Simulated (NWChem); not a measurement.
# CH5AsSi (charge +1): single-point calculation

System: CH5AsSi, charge +1, multiplicity 2.
Method: M06-2X/def2-SVP, UKS (NWChem 7.3.0).

The geometry is that of the parent species in another charge or spin state. The geometry comes from this level: PBE0-D4/def2-TZVP.

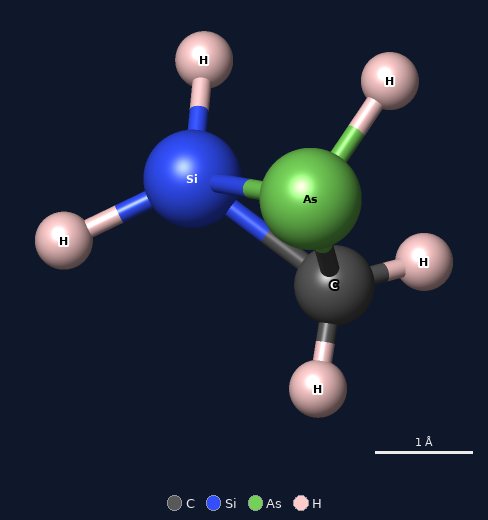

Figure 1. The structure (ball-and-stick view, seen at a tilt). Bond lengths as drawn: As–C 2.05 Å, As–H 1.53 Å, As–Si 2.32 Å, C–H 1.08 to 1.09 Å, C–Si 1.84 Å and H–Si 1.48 Å.

The input:
```
START ch5assi
TITLE "CH5AsSi"
memory 2200 mb
charge 1

GEOMETRY units angstrom noautosym nocenter noautoz
  C    -0.770300    0.017900   -0.576000
  Si    0.707800    0.663100    0.315700
  As   -0.538100   -1.122700    1.107200
  H    -0.667200   -0.524000   -1.509300
  H    -1.690700    0.591800   -0.522300
  H     0.581300    1.973900    0.990500
  H     2.040800    0.422300   -0.277100
  H     0.428400   -2.079400    0.415600
END

BASIS spherical bse
  C library def2-SVP
  Si library def2-SVP
  As library def2-SVP
  H library def2-SVP
END

DFT
  xc m06-2x
  mult 2
  grid xfine
  convergence energy 1e-08
  maxiter 100
  mulliken
  print low
END

TASK dft energy
```

Run on 1 thread of Intel Xeon (Granite Rapids), 32 GiB of memory available, shared host.

Run as:
```bash
nwchem ch5assi.nw > ch5assi.out
```

Log:
```
Northwest Computational Chemistry Package (NWChem) 7.3.0
             --------------------------------------------------------

           Job information
           ---------------

    nwchem branch   = 7.3.0
    use scalapack   = T
    input           = ch5assi.nw
    prefix          = ch5assi.
    data base       = ./ch5assi.db
    status          = startup
    nproc           =        1

           Memory information
           ------------------

    heap     =     72089594 doubles =      550.0 Mbytes
    stack    =     72089599 doubles =      550.0 Mbytes
    global   =    144179200 doubles =     1100.0 Mbytes (distinct from heap & stack)
    total    =    288358393 doubles =     2200.0 Mbytes
    verify   = yes
    hardfail = no

           Directory information
           ---------------------

  0 permanent = .
  0 scratch   = .

                                NWChem Input Module
                                -------------------

                                      CH5AsSi
                                      -------

 Scaling coordinates for geometry "geometry" by  1.889725989
 (inverse scale =  0.529177249)

                             Geometry "geometry" -> ""
                             -------------------------

 Output coordinates in angstroms (scale by  1.889725989 to convert to a.u.)

  No.       Tag          Charge          X              Y              Z
 ---- ---------------- ---------- -------------- -------------- --------------
    1 C                    6.0000    -0.77030000     0.01790000    -0.57600000
    2 Si                  14.0000     0.70780000     0.66310000     0.31570000
    3 As                  33.0000    -0.53810000    -1.12270000     1.10720000
    4 H                    1.0000    -0.66720000    -0.52400000    -1.50930000
    5 H                    1.0000    -1.69070000     0.59180000    -0.52230000
    6 H                    1.0000     0.58130000     1.97390000     0.99050000
    7 H                    1.0000     2.04080000     0.42230000    -0.27710000
    8 H                    1.0000     0.42840000    -2.07940000     0.41560000

      Atomic Mass
      -----------

      C                 12.000000
      Si                27.976930
      As                74.921600
      H                  1.007825

 Effective nuclear repulsion energy (a.u.)     245.5679096928

            Nuclear Dipole moment (a.u.)
            ----------------------------
        X                 Y               Z
 ---------------- ---------------- ----------------
   -22.2558698853   -51.5398196947    69.1617035108

            XYZ format geometry
            -------------------
     8
 geometry
 C                    -0.77030000     0.01790000    -0.57600000
 Si                    0.70780000     0.66310000     0.31570000
 As                   -0.53810000    -1.12270000     1.10720000
 H                    -0.66720000    -0.52400000    -1.50930000
 H                    -1.69070000     0.59180000    -0.52230000
 H                     0.58130000     1.97390000     0.99050000
 H                     2.04080000     0.42230000    -0.27710000
 H                     0.42840000    -2.07940000     0.41560000

 ==============================================================================
                                internuclear distances
 ------------------------------------------------------------------------------
       center one      |      center two      | atomic units |  angstroms
 ------------------------------------------------------------------------------
    2 Si               |   1 C                |     3.48253  |     1.84288
    3 As               |   1 C                |     3.86727  |     2.04647
    3 As               |   2 Si               |     4.37822  |     2.31686
    4 H                |   1 C                |     2.04871  |     1.08413
    5 H                |   1 C                |     2.05223  |     1.08599
    6 H                |   2 Si               |     2.79625  |     1.47971
    7 H                |   2 Si               |     2.79417  |     1.47861
    8 H                |   3 As               |     2.88312  |     1.52568
 ------------------------------------------------------------------------------
                         number of included internuclear distances:          8
 ==============================================================================

 ==============================================================================
                                 internuclear angles
 ------------------------------------------------------------------------------
        center 1       |       center 2       |       center 3       |  degrees
 ------------------------------------------------------------------------------
    2 Si               |   1 C                |   3 As               |    72.91
    2 Si               |   1 C                |   4 H                |   121.02
    2 Si               |   1 C                |   5 H                |   118.09
    3 As               |   1 C                |   4 H                |   114.75
    3 As               |   1 C                |   5 H                |   110.49
    4 H                |   1 C                |   5 H                |   112.79
    2 Si               |   1 C                |   3 As               |    72.91
    1 C                |   2 Si               |   6 H                |   117.53
    1 C                |   2 Si               |   7 H                |   118.17
    3 As               |   2 Si               |   6 H                |   118.75
    3 As               |   2 Si               |   7 H                |   119.75
    6 H                |   2 Si               |   7 H                |   113.84
    3 As               |   1 C                |   2 Si               |    72.91
    1 C                |   3 As               |   8 H                |    92.78
    2 Si               |   3 As               |   8 H                |    89.30
 ------------------------------------------------------------------------------
                            number of included internuclear angles:         15
 ==============================================================================

                      Basis "ao basis" -> "" (spherical)
                      -----
  [basis functions not shown]

 Summary of "ao basis" -> "" (spherical)
 ------------------------------------------------------------------------------
       Tag                 Description            Shells   Functions and Types
 ---------------- ------------------------------  ------  ---------------------
 C                          def2-SVP                 6       14   3s2p1d
 Si                         def2-SVP                 8       18   4s3p1d
 As                         def2-SVP                12       32   5s4p3d
 H                          def2-SVP                 3        5   2s1p

                                 NWChem DFT Module
                                 -----------------

                                      CH5AsSi

  Caching 1-el integrals
   Time after variat. SCF:      0.6

     ---------------------------------------------
      Total Density - Mulliken Population Analysis
     ---------------------------------------------

    Atom       Charge   Shell Charges
 -----------   ------   -------------------------------------------------------
    1 C    6     6.39   1.99  1.02  0.29  2.01  1.06  0.02
    2 Si  14    13.44   2.00  2.00  1.14  0.23  5.96  1.12  0.84  0.15
    3 As  33    33.14   2.00  2.00  2.01  1.60  0.22  6.00  6.01  1.87  1.32  8.54  1.44  0.14
    4 H    1     0.74   0.61  0.11  0.03
    5 H    1     0.74   0.60  0.11  0.03
    6 H    1     0.89   0.64  0.24  0.01
    7 H    1     0.89   0.64  0.24  0.01
    8 H    1     0.78   0.57  0.20  0.02

     --------------------------------------------
      Spin Density - Mulliken Population Analysis
     --------------------------------------------

    Atom       Charge   Shell Charges
 -----------   ------   -------------------------------------------------------
    1 C    6     0.22   0.00  0.00  0.00  0.15  0.06  0.00
    2 Si  14     0.25   0.00  0.00  0.00  0.00  0.00  0.14  0.10  0.02
    3 As  33     0.49   0.00  0.00 -0.00  0.02 -0.00  0.00 -0.00  0.26  0.21  0.00  0.00  0.00
    4 H    1     0.01   0.01  0.00  0.00
    5 H    1     0.02   0.02  0.00  0.00
    6 H    1     0.00   0.00  0.00  0.00
    7 H    1     0.00   0.00  0.00  0.00
    8 H    1     0.00   0.00 -0.00  0.00
   Time prior to 1st pass:      0.6

           Memory utilization after 1st SCF pass:
           Heap Space remaining (MW):       32.85            32852642
          Stack Space remaining (MW):       72.09            72088588

   convergence    iter        energy       DeltaE   RMS-Dens  Diis-err    time
 ---------------- ----- ----------------- --------- --------- ---------  ------
 d= 0,ls=0.0,diis     1  -2565.4682033244 -2.81D+03  1.18D-02  1.12D+00     8.8
                                                     1.18D-02  1.12D+00
 d= 0,ls=0.0,diis     2  -2565.5245495205 -5.63D-02  5.83D-03  8.95D-01    15.0
                                                     5.14D-03  8.66D-01
 d= 0,ls=0.0,diis     3  -2565.6928825419 -1.68D-01  6.86D-04  3.06D-03    22.3
                                                     9.86D-04  3.79D-03
 d= 0,ls=0.0,diis     4  -2565.6942283406 -1.35D-03  4.46D-04  2.84D-03    30.2
                                                     3.66D-04  2.24D-03
 d= 0,ls=0.0,diis     5  -2565.6950512614 -8.23D-04  1.89D-04  4.83D-05    37.7
                                                     2.69D-04  6.37D-05
  Resetting Diis
 d= 0,ls=0.0,diis     6  -2565.6952501160 -1.99D-04  1.14D-04  2.45D-05    44.9
                                                     2.06D-04  2.49D-05
 d= 0,ls=0.0,diis     7  -2565.6953591311 -1.09D-04  6.29D-05  8.59D-06    53.3
                                                     1.01D-04  9.07D-06
 d= 0,ls=0.0,diis     8  -2565.6953933098 -3.42D-05  1.88D-05  2.00D-06    59.7
                                                     6.19D-05  7.65D-06
 d= 0,ls=0.0,diis     9  -2565.6954100295 -1.67D-05  5.68D-05  3.48D-06    67.3
                                                     1.33D-04  3.77D-06
 d= 0,ls=0.0,diis    10  -2565.6954379792 -2.79D-05  3.64D-05  5.71D-07    74.0
                                                     1.14D-04  1.90D-06
 d= 0,ls=0.0,diis    11  -2565.6954512515 -1.33D-05  1.55D-05  2.44D-07    81.4
                                                     6.44D-05  6.25D-07
 d= 0,ls=0.0,diis    12  -2565.6954562343 -4.98D-06  1.60D-05  1.46D-07    90.5
                                                     6.69D-05  3.41D-07
 d= 0,ls=0.0,diis    13  -2565.6954598548 -3.62D-06  2.00D-05  5.92D-08    97.1
                                                     8.44D-05  1.49D-07
 d= 0,ls=0.0,diis    14  -2565.6954620399 -2.19D-06  5.20D-06  4.65D-09   103.9
                                                     2.24D-05  1.38D-08
 d= 0,ls=0.0,diis    15  -2565.6954621922 -1.52D-07  1.18D-06  7.55D-10   111.7
                                                     4.83D-06  1.51D-09
 d= 0,ls=0.0,diis    16  -2565.6954622019 -9.71D-09  3.57D-07  1.25D-10   122.6
                                                     1.23D-06  1.27D-10

         Total DFT energy =    -2565.695462201927
      One electron energy =    -4045.537979998865
           Coulomb energy =     1345.308626763102
    Exchange-Corr. energy =     -111.034018658991
 Nuclear repulsion energy =      245.567909692827

 Numeric. integr. density =       56.999999951046

     Total iterative time =    122.0s

     ---------------------------------------------
      Total Density - Mulliken Population Analysis
     ---------------------------------------------

    Atom       Charge   Shell Charges
 -----------   ------   -------------------------------------------------------
    1 C    6     6.39   1.99  0.89  0.36  2.06  1.08  0.02
    2 Si  14    13.50   2.00  1.98  1.10  0.21  5.93  1.27  0.80  0.20
    3 As  33    32.72   2.00  2.00  1.99  1.36  0.48  6.00  5.98  1.50  1.29  8.18  1.76  0.18
    4 H    1     0.82   0.70  0.09  0.02
    5 H    1     0.81   0.70  0.09  0.02
    6 H    1     0.93   0.72  0.21  0.01
    7 H    1     0.93   0.71  0.21  0.01
    8 H    1     0.90   0.69  0.19  0.02

     --------------------------------------------
      Spin Density - Mulliken Population Analysis
     --------------------------------------------

    Atom       Charge   Shell Charges
 -----------   ------   -------------------------------------------------------
    1 C    6     0.05   0.00  0.00  0.00  0.05  0.00  0.00
    2 Si  14     0.34   0.00  0.00  0.01  0.01  0.00  0.17  0.13  0.02
    3 As  33     0.64   0.00  0.00  0.00  0.05 -0.01  0.00  0.00  0.31  0.29 -0.01  0.00  0.00
    4 H    1     0.00   0.00 -0.00  0.00
    5 H    1     0.01   0.01 -0.00  0.00
    6 H    1    -0.02  -0.01 -0.01  0.00
    7 H    1    -0.01  -0.00 -0.01  0.00
    8 H    1    -0.03  -0.01 -0.02  0.00

     -------------------------------------------
      Total Density - Lowdin Population Analysis
     -------------------------------------------

    Atom       Charge   Shell Charges
 -----------   ------   -------------------------------------------------------
    1 C    6     6.25   1.97  0.61  0.36  1.85  1.42  0.04
    2 Si  14    13.37   2.00  1.94  0.69  0.34  5.82  1.26  1.04  0.29
    3 As  33    32.50   2.00  2.00  1.95  1.00  0.55  5.99  5.80  1.55  1.47  7.87  2.00  0.31
    4 H    1     0.92   0.61  0.24  0.08
    5 H    1     0.92   0.61  0.23  0.08
    6 H    1     1.02   0.62  0.38  0.03
    7 H    1     1.02   0.62  0.37  0.03
    8 H    1     0.99   0.60  0.34  0.04

     ------------------------------------------
      Spin Density - Lowdin Population Analysis
     ------------------------------------------

    Atom       Charge   Shell Charges
 -----------   ------   -------------------------------------------------------
    1 C    6     0.06   0.00  0.00  0.00  0.04  0.01  0.00
    2 Si  14     0.33   0.00  0.00  0.00  0.00  0.01  0.16  0.14  0.02
    3 As  33     0.62   0.00  0.00  0.00  0.04  0.01  0.00  0.02  0.27  0.27 -0.01  0.00  0.00
    4 H    1     0.00   0.00 -0.00  0.00
    5 H    1     0.01   0.01 -0.00  0.00
    6 H    1    -0.01  -0.01 -0.00  0.00
    7 H    1    -0.00  -0.00 -0.00  0.00
    8 H    1    -0.01  -0.01 -0.01  0.00

     --------------------------
     Expectation value of S2:
     --------------------------
      <S2> =      0.7592 (Exact =     0.7500)

 Task  times  cpu:      122.6s     wall:      122.6s
 Total times  cpu:      122.7s     wall:      122.7s
```

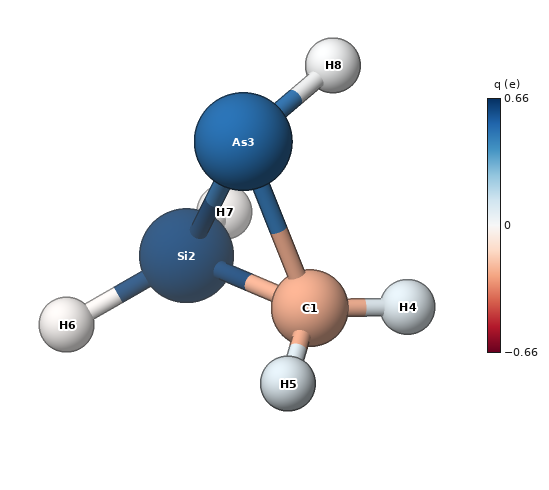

Figure 2. Löwdin charges, as the colour of each atom (ball-and-stick view, seen at a tilt; atoms are numbered from 1 in the order of the input). By element: C −0.25, Si +0.63, As +0.50 and H −0.02 to +0.08 e.

Results in brief:

```csv
quantity,value
outcome,converged
total energy,−2565.695462 hartree
⟨S²⟩,0.759
wall time,2.1 min
peak memory,0.14 GiB
```
